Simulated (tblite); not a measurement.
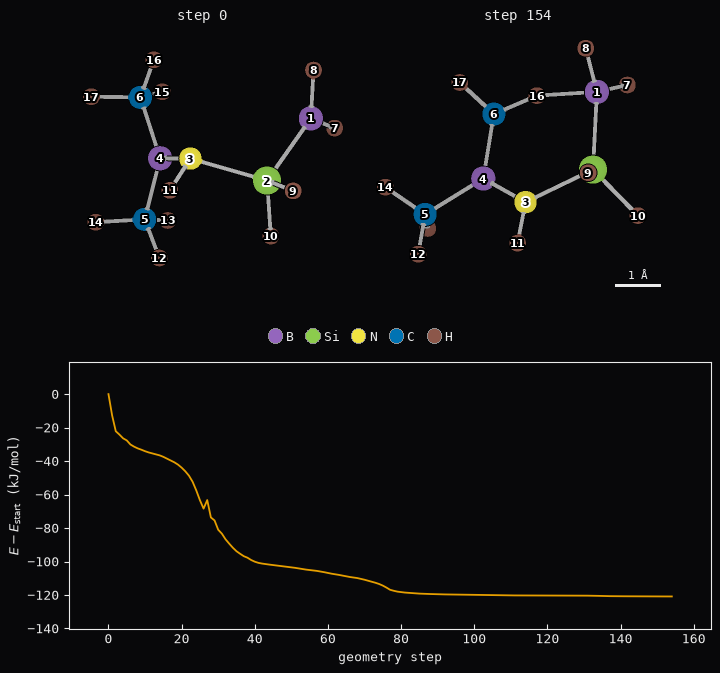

First and last geometry of a relaxation of C$_{2}$H$_{11}$B$_{2}$NSi, with the history of the run. The picture is a ball-and-stick view, seen at a tilt.

Method: tblite, GFN2-xTB geometry optimisation, gas phase. 

Question: What do the curves and the structures tell?

Answer: It converged. The energy falls by 120.9 kJ/mol in 154 geometry steps. The largest move after the best rigid fit is that of H16, 1.76 Å. By element the largest moves are H 1.76 Å, N 1.26 Å, C 0.93 Å, B 0.91 Å, Si 0.34 Å. Near-neighbour distances that change, for instance: B1–H16 3.780 → 1.560 Å, N3–B4 1.510 → 1.388 Å, N3–H11 1.045 → 1.010 Å, Si2–N3 1.804 → 1.772 Å. Among the angles between lasting bonds that change: Si2–N3–B4 109.8° → 128.3°, B1–Si2–H10 109.1° → 119.5°, B1–Si2–H9 109.5° → 119.6°.

Cost: the GFN2-xTB geometry optimisation behind this (17 atoms in its input) took 1.6 s of wall time on one thread of Arm Neoverse N1, with a peak memory of 0.18 GiB. The host was shared with other jobs, which can slow a run.
